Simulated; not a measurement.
## Run report: ScHg$_{2}$S$_{2}$, geometry relaxation

System: ScHg$_{2}$S$_{2}$ (5 atoms in the cell).
Method: DFT PBE, scalar-relativistic, plane waves, PAW, no spin polarisation.

The structure was made by swapping elements on the sites of another compound; it need not be a known phase. It belongs to a series of runs on one base structure; here: CdN2Cl2 type (Cmmm, No. 65).

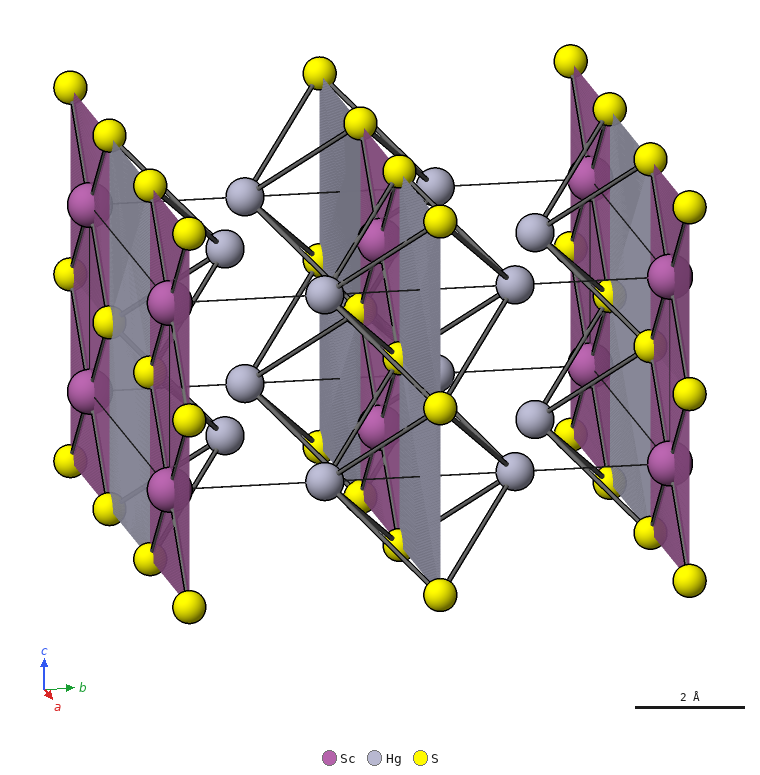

Figure 1. The input geometry (polyhedral view of the cell 2 times as large as that of the calculation, set on its symmetry axes, seen slightly off an axis; polyhedra are completed across the faces of the cell). An atom can appear more than once, as a periodic image.

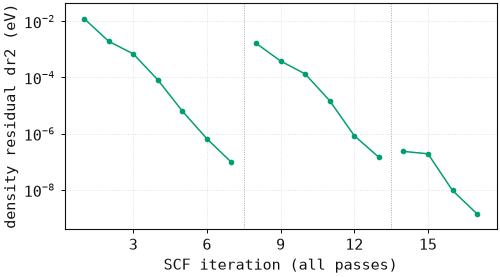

Figure 2. Convergence of the self-consistent field: density residual dr2 against the SCF iteration. The dotted lines part the SCF passes of the relaxation: geometry steps, rejected trials and re-solves on a re-selected basis. The passes take 7, 6 and 4 iterations.

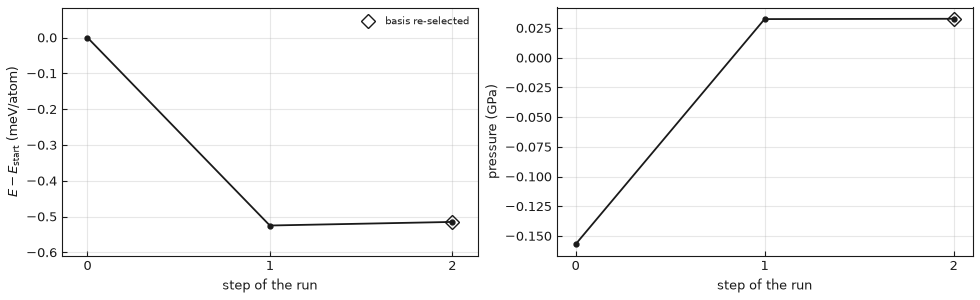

Figure 3. Progress of the relaxation, step by step (the first geometry is step 0 here and step 1 in the log).

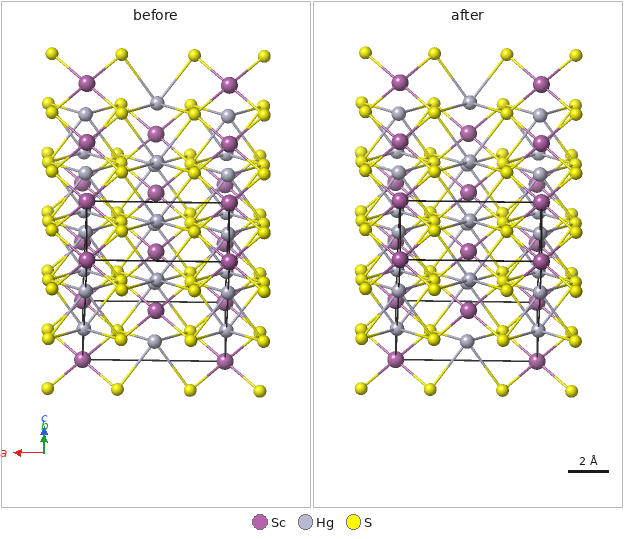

Figure 4. Before (left) and after (right) the relaxation, at one scale (ball-and-stick view of the cell 2 times as large as that of the calculation, set on its symmetry axes, repeated 1 × 1 × 3, with bonded neighbours outside it, seen at an oblique angle). The atoms keep their places relative to the cell (all moves are under 0.005 Å). Cell: a 7.297 → 7.239 Å (−0.8 %), b 9.459 → 9.493 Å (+0.4 %), c 3.575 → 3.584 Å (+0.3 %). Volume −0.2 %. Among the contacts that change: Sc1–S4 2.526 → 2.518 Å. The space group stays Cmmm (No. 65). The energy falls by 0.5 meV per atom in 1 geometry step. Largest force component: 0.069 eV/Å at the start, 0.03 eV/Å at the end. Pressure: −0.16 GPa at the start and 0.03 GPa at the end. A last SCF at the same geometry on a re-selected plane-wave basis shifts the energy by +0.0 meV per atom. (Atoms are counted from 1 in the order of the input.)

These pictures come from the run below.

## The input
```yaml
crystal:
  lattice:
    - [3.6483005627, -4.7293999314, 0.0]
    - [3.6483005627, 4.7293999314, 0.0]
    - [0.0, 0.0, 3.5747939431]
  atoms:
    - { symbol: Sc, position: [0.0, 0.0, 0.0] }
    - { symbol: Hg, position: [0.6901650603, 0.3098349397, 0.0] }
    - { symbol: Hg, position: [0.3098349397, 0.6901650603, 0.0] }
    - { symbol: S, position: [0.2447026228, 0.2447026228, 0.5] }
    - { symbol: S, position: [0.7552973772, 0.7552973772, 0.5] }
basis:
  ecutwfc: 420
kpoints:
  mp_grid: { grid: [4, 4, 6] }
hamiltonian:
  xc: pbe
scf:
  occupations: { method: gaussian, width: 0.1 }
  lower_state_search: "off"
output:
  forces: true
  stress: true
  eigenvalues: true
relax:
  adjacent_minimum: "off"
  f_tol: 0.04
  max_steps: 70
  cell: { stress_tol: 0.4 }
```

Launch command:
```bash
dft run input.yaml --threads 1 --pin off --max-ram 2560MiB --backend cpu --events-out ev --progress --plain --runs-dir out
```

## Output
```
Engine: dft, aarch64-unknown-linux-gnu
Pseudopotentials: kind: paw
Pseudopotential: Sc, paw, valence charge 11, recommended cutoff 420 eV (normal), Sc.paw
Pseudopotential: Hg, paw, valence charge 20, recommended cutoff 420 eV (normal), Hg.paw
Pseudopotential: S, paw, valence charge 6, recommended cutoff 420 eV (normal), S.paw
Functional definition: PBE
  parameter kappa = 0.804
  parameter beta = 0.06672455060314922
  exchange = pbe_x(kappa = kappa, mu = beta*pi^2/3)
  correlation = pbe_c(beta = beta)
Crystal: 5 atoms, lattice volume = 123.361 Å³
Basis set: ecut = 420 eV, 2401 PW (Γ), exchange–correlation on 80×80×48 points (8 copies of the dense FFT grid, shifted against one another)
Bands: 38, of which v1, the nominal top of the filled ones, is band 32 counted from 1 (31 counted from 0)
Symmetry: 8 space group operations
Space group: Cmmm (ITA 65), of the structure as read, at distance tolerance 5.0e-5 Å
k-points: 28 of 96
Non-local potential: Sc, projectors of the file, l = 0: 3, l = 1: 2, l = 2: 3, l = 3: 1
Non-local potential: Hg, projectors of the file, l = 0: 3, l = 1: 2, l = 2: 2, l = 3: 1
Non-local potential: S, projectors of the file, l = 0: 2, l = 1: 2, l = 2: 2
PAW form: soft (Blöchl's): semilocal exchange-correlation on the pseudo side does not see the compensation charge
PAW one-centre angular grid: Sc, 590 points (default); XC on 64 Gauss nodes
PAW one-centre angular grid: Hg, 590 points (default); XC on 64 Gauss nodes
PAW one-centre angular grid: S, 110 points (default); XC on 64 Gauss nodes
Initial density: superposition of atomic densities (neutral atoms: chi_scale 0, normalization atom), corrected by the library's trained network
Initial wavefunctions: pseudopotential atomic-orbital guess
Functional: x = pbe(κ = 0.804, μ = 0.2195149727645171), c = pbe(β = 0.06672455060314922)
SCF iter   1: F=—  HF=-31569.866379 eV  |F-HF|=—  |Δ(HF+E_count)|=         —  Δρ=2.70e-3  dr2=1.23e-2  ethr=1.77e-3  ⟨swp⟩=5.7  Hψ=3720  notcnv=0
preconditioner: auto → LDOS  [metal: Δε(μ)=0.027 eV  Ē_g=7.819 eV  σ=0.100 eV  W_gap=0.15  n_scr=30 (ndim 8)  ℏωp=20.9 eV  f_vac=0.015  D(μ)=4.67/eV (n_scr^D=34)  β→1.0]
SCF iter   2: F=—  HF=-31569.866457 eV  |F-HF|=—  |Δ(HF+E_count)|=   7.76e-5  Δρ=1.13e-3  dr2=1.91e-3  ethr=1.96e-5  ⟨swp⟩=2.1  Hψ=1834  notcnv=0
SCF iter   3: F=—  HF=-31569.866371 eV  |F-HF|=—  |Δ(HF+E_count)|=   8.56e-5  Δρ=6.53e-4  dr2=6.84e-4  ethr=3.03e-6  ⟨swp⟩=2.0  Hψ=1845  notcnv=0
SCF iter   4: F=—  HF=-31569.866218 eV  |F-HF|=—  |Δ(HF+E_count)|=   1.54e-4  Δρ=2.17e-4  dr2=8.12e-5  ethr=1.09e-6  ⟨swp⟩=2.0  Hψ=1445  notcnv=0
SCF iter   5: F=—  HF=-31569.866220 eV  |F-HF|=—  |Δ(HF+E_count)|=   2.73e-6  Δρ=5.65e-5  dr2=6.27e-6  ethr=1.29e-7  ⟨swp⟩=3.0  Hψ=1676  notcnv=0
SCF iter   6: F=—  HF=-31569.866219 eV  |F-HF|=—  |Δ(HF+E_count)|=   8.68e-7  Δρ=1.67e-5  dr2=6.50e-7  ethr=9.95e-9  ⟨swp⟩=2.0  Hψ=1566  notcnv=0
SCF iter   7: F=-31569.866219 eV  HF=-31569.866219 eV  |F-HF|=6.90e-8  |Δ(HF+E_count)|=   6.67e-8  Δρ=6.12e-6  dr2=9.39e-8  ethr=1.59e-10  ⟨swp⟩=8.1  Hψ=4125  notcnv=0
SCF 1 converged in 7 iterations: F = -31569.866219 eV  dr2 = 9.39e-8
  greatest PAW one-centre occupation: 1.000 electrons in one spin orbital (limit 2), on the Hg atom at site 2 (counted from 0), in its partial waves of l = 0
relax step   1: F+E_penalty+E_count = -31569.86621930 eV  Δ(F+E_penalty+E_count) = +0.000e0 eV  max|allowed force component| = 6.937e-2 eV/Å  Δτ_max = 0.0000 Å  P = -0.157 GPa  Ω = 123.361 Å³  (7 SCF iters, dr2 threshold 1.00e-7 eV, accepted)
Crystal: 5 atoms, lattice volume = 123.140 Å³
Basis set: ecut = 420 eV, 2393 PW (Γ), exchange–correlation on 80×80×48 points (8 copies of the dense FFT grid, shifted against one another)
Initial density: handed on by an earlier stage of this run
Initial wavefunctions: those handed on with the density
iter 1 solved again at ethr=2.53e-6 eV; its pass at ethr=3.10e-3 eV (dr2=1.60e-3 eV) is discarded
SCF iter   1: F=—  HF=-31569.869185 eV  |F-HF|=—  |Δ(HF+E_count)|=         —  Δρ=8.36e-4  dr2=1.63e-3  ethr=2.53e-6  ⟨swp⟩=2.1  Hψ=5278  notcnv=0
preconditioner: auto → LDOS  [metal: Δε(μ)=0.027 eV  Ē_g=7.824 eV  σ=0.100 eV  W_gap=0.15  n_scr=30 (ndim 8)  ℏωp=20.9 eV  f_vac=0.013  D(μ)=4.68/eV (n_scr^D=34)  β→1.0]
SCF iter   2: F=—  HF=-31569.868920 eV  |F-HF|=—  |Δ(HF+E_count)|=   2.65e-4  Δρ=3.98e-4  dr2=3.80e-4  ethr=2.53e-6  ⟨swp⟩=2.0  Hψ=1612  notcnv=0
SCF iter   3: F=—  HF=-31569.868873 eV  |F-HF|=—  |Δ(HF+E_count)|=   4.66e-5  Δρ=2.11e-4  dr2=1.32e-4  ethr=6.03e-7  ⟨swp⟩=2.0  Hψ=1593  notcnv=0
SCF iter   4: F=—  HF=-31569.868847 eV  |F-HF|=—  |Δ(HF+E_count)|=   2.64e-5  Δρ=7.81e-5  dr2=1.47e-5  ethr=2.09e-7  ⟨swp⟩=2.0  Hψ=1354  notcnv=0
SCF iter   5: F=—  HF=-31569.868844 eV  |F-HF|=—  |Δ(HF+E_count)|=   3.10e-6  Δρ=2.21e-5  dr2=8.36e-7  ethr=2.33e-8  ⟨swp⟩=2.0  Hψ=1560  notcnv=0
SCF iter   6: F=-31569.868844 eV  HF=-31569.868844 eV  |F-HF|=7.12e-8  |Δ(HF+E_count)|=   1.42e-7  Δρ=9.55e-6  dr2=1.43e-7  ethr=7.94e-10  ⟨swp⟩=5.6  Hψ=4106  notcnv=0
SCF 2 converged in 6 iterations: F = -31569.868844 eV  dr2 = 1.43e-7
relax step   2: F+E_penalty+E_count = -31569.86884385 eV  Δ(F+E_penalty+E_count) = -2.625e-3 eV  max|allowed force component| = 2.984e-2 eV/Å  Δτ_max = 0.0028 Å  P = +0.033 GPa  Ω = 123.140 Å³  energy of the carried Pulay correction = +3.730e-5 eV  (6 SCF iters, dr2 threshold 5.00e-7 eV, accepted)
Initial wavefunctions: pseudopotential atomic-orbital guess (no wavefunctions were taken with the density)
iter 1 solved again at ethr=1.17e-7 eV; its pass at ethr=3.10e-3 eV (dr2=7.37e-5 eV) is discarded
SCF iter   1: F=—  HF=-31569.868744 eV  |F-HF|=—  |Δ(HF+E_count)|=         —  Δρ=4.81e-5  dr2=2.31e-7  ethr=1.17e-7  ⟨swp⟩=3.0  Hψ=6358  notcnv=0
preconditioner: auto → LDOS  [metal: Δε(μ)=0.025 eV  Ē_g=7.834 eV  σ=0.100 eV  W_gap=0.14  n_scr=30 (ndim 8)  ℏωp=20.9 eV  f_vac=0.013  D(μ)=4.80/eV (n_scr^D=36)  β→1.0]
SCF iter   2: F=—  HF=-31569.868794 eV  |F-HF|=—  |Δ(HF+E_count)|=   4.99e-5  Δρ=9.28e-6  dr2=1.90e-7  ethr=3.67e-10  ⟨swp⟩=2.0  Hψ=1898  notcnv=0
SCF iter   3: F=—  HF=-31569.868794 eV  |F-HF|=—  |Δ(HF+E_count)|=   2.74e-7  Δρ=4.25e-6  dr2=9.41e-9  ethr=3.01e-10  ⟨swp⟩=2.0  Hψ=1822  notcnv=0
SCF iter   4: F=-31569.868794 eV  HF=-31569.868794 eV  |F-HF|=1.02e-9  |Δ(HF+E_count)|=   2.21e-7  Δρ=8.48e-7  dr2=1.38e-9  ethr=5.08e-12  ⟨swp⟩=5.3  Hψ=3835  notcnv=0
SCF 3 converged in 4 iterations: F = -31569.868794 eV  dr2 = 1.38e-9
relax step   3: F+E_penalty+E_count = -31569.86879423 eV  Δ(F+E_penalty+E_count) = +4.962e-5 eV  max|allowed force component| = 2.992e-2 eV/Å  Δτ_max = 0.0000 Å  P = +0.033 GPa  Ω = 123.140 Å³  stress off target by 9.72e-2 GPa  SCF on the basis re-selected at this cell (its energy is not comparable with the rows above)  (4 SCF iters)
basis re-selected at this cell: Δ(F+E_penalty+E_count) = +4.962e-5 eV, ΔP = +0.000 GPa vs the last step (what re-selecting the basis moved, of the pressure what is left beyond the Pulay correction that the steps carried, after the strain that the cell walked since its last selection, with what the two solves' SCF thresholds leave and, on support functions, any second-order correction that the steps lacked; it is no measure of the basis error at this ecutwfc). This SCF's stress stands 9.72e-2 GPa from its target on what of the cell is left free (relax.cell.stress_tol is 4.00e-1 GPa) and its largest allowed force component is 2.99e-2 eV/Å (relax.f_tol is 4.00e-2 eV/Å): within both
SCF converged after 4 iterations
Free energy (F): -31569.868794 eV
Harris-Foulkes:  -31569.868794 eV  (|F-HF|=1.02e-9)
Internal energy: -31569.844817 eV  (E = F + TS)
E sigma→0 (E₀):  -31569.856806 eV
Entropy (-TS):   -0.023977 eV (-4.795 meV/atom)
Fermi energy:    7.887742 eV
--- Per-component energies (eV) ---
  E_band       = -1138.089657
  E_kinetic    = 1682.393779
  E_local      = -7436.339713  (includes V_loc(G=0)·N_el)
  E_nonlocal   = 284.308251
  E_hartree    = 3085.941568
  E_xc         = -738.818268
  E_vxc        = -827.543365  (∫ρ·V_xc dr)
  E_paw        = -22046.538485  (= ΣΔE_a)
  E_vpaw       = -1012.795261  (= ΣTr[D̂ρ^β])
  E_aug_tail   = 0.001871  (compensation charges beyond the density's cutoff)
  E_ewald      = -6400.793819
  E_smearing   = -0.023977  (= −TS)
  E_closure    = -0.000000  (closes the sum)
  Σ components = -31569.868794   (vs F -31569.868794, Δ=0.00e0)
--- Forces (eV/Å), atoms counted from 1 ---
  atom   1  Sc     0.00000000     0.00000000     0.00000000
  atom   2  Hg     0.00000000     0.00422948     0.00000000
  atom   3  Hg     0.00000000    -0.00422948     0.00000000
  atom   4  S      0.02991801     0.00000000     0.00000000
  atom   5  S     -0.02991801     0.00000000     0.00000000
  max |Σ_I F_I| component: 3.47e-18 eV/Å
--- Stress (GPa, compression-positive) ---
       -0.041675       0.000000       0.000000
        0.000000       0.097184       0.000000
        0.000000       0.000000       0.042882
  P = ⅓ Tr σ = 0.0328 GPa (0.328 kbar)
--- Band table (eV; the first three rows and the last of 28) ---
  k-point 0: bands = ["-105.4496", "-105.4496", "-53.9717", "-53.9699", "-53.8721", "-53.8719", "-53.8717", "-53.8709", "-40.9312", "-19.6432", "-19.5435", "-19.4658", "-3.9495", "-3.1696", "2.2101", "2.3796", "2.3803", "2.6544", "2.6769", "2.6804", "2.6975", "2.7924", "2.8273", "2.8979", "3.6153", "5.3440", "5.5203", "5.5695", "6.5544", "6.7544", "7.5328", "7.5794", "9.9310", "10.5843", "11.0465", "11.5207", "12.9654", "13.3944"]
  k-point 1: bands = ["-105.4496", "-105.4495", "-53.9716", "-53.9698", "-53.8728", "-53.8726", "-53.8721", "-53.8708", "-40.9294", "-19.6410", "-19.5377", "-19.4942", "-3.7765", "-3.1361", "2.2437", "2.4279", "2.5136", "2.5675", "2.5755", "2.6644", "2.6864", "2.6927", "2.7652", "2.8633", "3.8451", "5.4791", "5.8132", "5.8796", "6.2387", "6.8686", "6.8788", "7.6654", "10.1980", "10.9684", "11.2566", "11.2733", "12.5686", "13.1446"]
  k-point 2: bands = ["-105.4496", "-105.4495", "-53.9715", "-53.9697", "-53.8747", "-53.8745", "-53.8719", "-53.8707", "-40.9259", "-19.6368", "-19.5506", "-19.5261", "-3.3868", "-3.0681", "2.2223", "2.3057", "2.3968", "2.4693", "2.5026", "2.5662", "2.6851", "2.6903", "2.7621", "2.9661", "4.0597", "5.5750", "6.0237", "6.4578", "6.7433", "6.9622", "7.2776", "7.3056", "10.2897", "10.5792", "10.6079", "11.5810", "11.9045", "12.9785"]
  k-point 27: bands = ["-105.4495", "-105.4495", "-53.9714", "-53.9697", "-53.8756", "-53.8755", "-53.8720", "-53.8705", "-40.9242", "-19.6348", "-19.5784", "-19.5203", "-3.1430", "-3.0876", "2.2661", "2.4937", "2.4999", "2.5319", "2.6169", "2.6227", "2.6523", "2.6578", "2.8705", "2.9875", "4.1650", "5.4071", "5.4663", "5.5317", "6.2864", "6.8923", "7.3941", "7.5230", "10.1730", "10.5130", "10.8943", "11.8931", "12.9910", "13.0404"]
--- Relaxed structure (2 steps of the walk, 2 accepted, 1 SCFs on fresh bases) ---
  F+E_penalty+E_count = -31569.86879423 eV   max|allowed force component| = 2.992e-2 eV/Å   (the final SCF, on the basis selected at the relaxed cell)
  cell:  # Å, volume = 123.1403 Å³
    - [3.619299330449862, -4.7463744102808985, 0.0]
    - [3.619299330449862, 4.7463744102808985, 0.0]
    - [0.0, 0.0, 3.584129130350872]
  atoms:
    - { symbol: Sc, position: [-1.1887202316281951e-20, -1.1887202316281951e-20, 0.0] }
    - { symbol: Hg, position: [0.6902686893847096, 0.3097313106152904, 0.0] }
    - { symbol: Hg, position: [0.3097313106152904, 0.6902686893847096, 0.0] }
    - { symbol: S, position: [0.24432359850274976, 0.24432359850274976, 0.49999999999999994] }
    - { symbol: S, position: [0.7556764014972502, 0.7556764014972502, 0.49999999999999994] }
```

## Trajectory as extended XYZ (Å, eV, eV/Å), 3 frames, from step=1 to step=3
```
5
Lattice="3.6483 -4.7294 0.0000 3.6483 4.7294 0.0000 0.0000 0.0000 3.5748" Properties=species:S:1:pos:R:3:forces:R:3 step=1 energy=-31569.86622 pressure_GPa=-0.16
Sc    0.0000    0.0000    0.0000    0.0000   0.0000   0.0000
Hg    3.6483   -1.7987    0.0000    0.0000   0.0102   0.0000
Hg    3.6483    1.7987    0.0000    0.0000  -0.0102   0.0000
S     1.7855    0.0000    1.7874   -0.0694   0.0000   0.0000
S     5.5111    0.0000    1.7874    0.0694   0.0000   0.0000
5
Lattice="3.6193 -4.7464 0.0000 3.6193 4.7464 0.0000 0.0000 0.0000 3.5841" Properties=species:S:1:pos:R:3:forces:R:3 step=2 energy=-31569.86884 pressure_GPa=0.03
Sc    0.0000    0.0000    0.0000    0.0000   0.0000   0.0000
Hg    3.6193   -1.8062    0.0000    0.0000   0.0043   0.0000
Hg    3.6193    1.8062    0.0000    0.0000  -0.0043   0.0000
S     1.7686    0.0000    1.7921    0.0298   0.0000   0.0000
S     5.4700    0.0000    1.7921   -0.0298   0.0000   0.0000
5
Lattice="3.6193 -4.7464 0.0000 3.6193 4.7464 0.0000 0.0000 0.0000 3.5841" Properties=species:S:1:pos:R:3:forces:R:3 step=3 energy=-31569.86879 pressure_GPa=0.03
Sc    0.0000    0.0000    0.0000    0.0000   0.0000   0.0000
Hg    3.6193   -1.8062    0.0000    0.0000   0.0042   0.0000
Hg    3.6193    1.8062    0.0000    0.0000  -0.0042   0.0000
S     1.7686    0.0000    1.7921    0.0299   0.0000   0.0000
S     5.4700    0.0000    1.7921   -0.0299   0.0000   0.0000
```

## Results in brief

- outcome: converged
- space group (tolerance 0.01 Å): Cmmm (65)
- electrons treated: 63
- free energy: −31569.8688 eV
- Fermi energy: 7.888 eV
- gap on the k-point mesh: none (metallic)
- pressure: 0.03 GPa
- final volume: 123.14 Å³
- largest force (length of the vector) at the end: 0.030 eV/Å
- final cell: a = 5.969 Å, b = 5.969 Å, c = 3.584 Å, α = 90.00°, β = 90.00°, γ = 105.35°
- hardware: 1 thread of Arm Neoverse V1, 24 GiB of memory available, shared host
- wall time: 23 s
- peak memory: 0.43 GiB

## Remarks

Spin–orbit coupling is left out, which matters for Hg. The cell holds an odd number of electrons but the run has no spin polarisation, so a band is left half filled.
